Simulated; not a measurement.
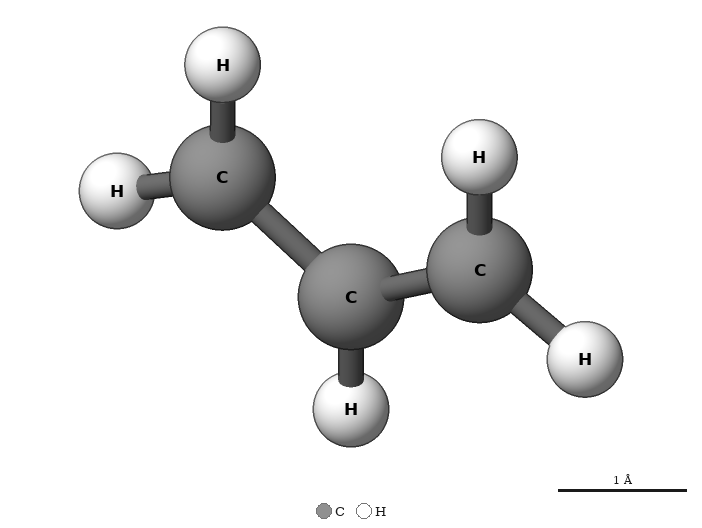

Starting geometry of the run.

Input:

```yaml
crystal:
  periodic: [false, false, false]
  atoms:
    - {symbol: C, position_ang: [-0.425754, 0.914171, -0.631464]}
    - {symbol: C, position_ang: [0.302416, 0.284461, 0.350010]}
    - {symbol: C, position_ang: [0.241594, -1.087279, 0.418497]}
    - {symbol: H, position_ang: [-1.031348, 0.343677, -1.331709]}
    - {symbol: H, position_ang: [-0.421800, 1.995756, -0.741303]}
    - {symbol: H, position_ang: [0.906607, 0.852475, 1.048812]}
    - {symbol: H, position_ang: [-0.364598, -1.656032, -0.282638]}
    - {symbol: H, position_ang: [0.792893, -1.647218, 1.169795]}
basis:
  gaussian: {orbitals: def2-SVP}
total_charge: 1
hamiltonian: {xc: {name: r2SCAN}}
md: {timestep: 2 fs, n_steps: 50, ensemble: nvt_langevin, temperature: 700, initial_velocities: maxwell_boltzmann, friction: 0.01, seed: 467}
```

It was started with:

```sh
dft run in.yaml --threads 2 --pin off --events-out ev --progress --plain --max-ram 32768MiB --backend cpu
```

Output (its end):

```
mean field -3177.70540481 eV, -116.7785197007 hartree, gradient 2.9e-5 eV, S^2 0.000000; 1 other end points of the search recorded, 0 dependent functions left out
the calculation of the forces begins
reference -3177.70541208 eV, -116.7785199677 hartree; 11, 11 occupied and 56, 56 virtual orbitals, 764 factors
md step    50: t =   100.00 fs  T =   257.0 K  F+E_penalty+E_count = -3177.70540481 eV  E_kin = 0.265774 eV  (26 SCF iters)
Total energy: -3177.70541208 eV, -116.7785199677 hartree
Atom 0 at    -0.598819     1.226700    -0.465057 Å, force    -0.133913     1.734091     1.033232 eV/Å
Atom 1 at     0.248370     0.562060     0.351157 Å, force     1.103608    -2.041564     1.283182 eV/Å
Atom 2 at     0.285686    -0.834014     0.214722 Å, force     1.240115     0.080319     1.460125 eV/Å
Atom 3 at    -1.092006     0.623966    -1.144958 Å, force    -1.403358    -1.142446    -2.020810 eV/Å
Atom 4 at    -0.864036     2.287871    -0.430042 Å, force     0.334957     0.132469     0.039509 eV/Å
Atom 5 at     0.831336     0.915071     1.196470 Å, force     0.345682     0.929915    -0.102704 eV/Å
Atom 6 at    -0.463606    -1.356467    -0.308669 Å, force    -1.133319    -0.711022    -1.476001 eV/Å
Atom 7 at     0.980679    -1.542730     0.751848 Å, force    -0.353770     1.018239    -0.216532 eV/Å
Dipole moment:    -0.071030    -0.132938    -0.040802 e Å
```

Self-consistency was reached.

Timing: the run behind this (8 atoms in its input) took 80 s of wall time on 2 threads (processor not recorded). The program was a development build.
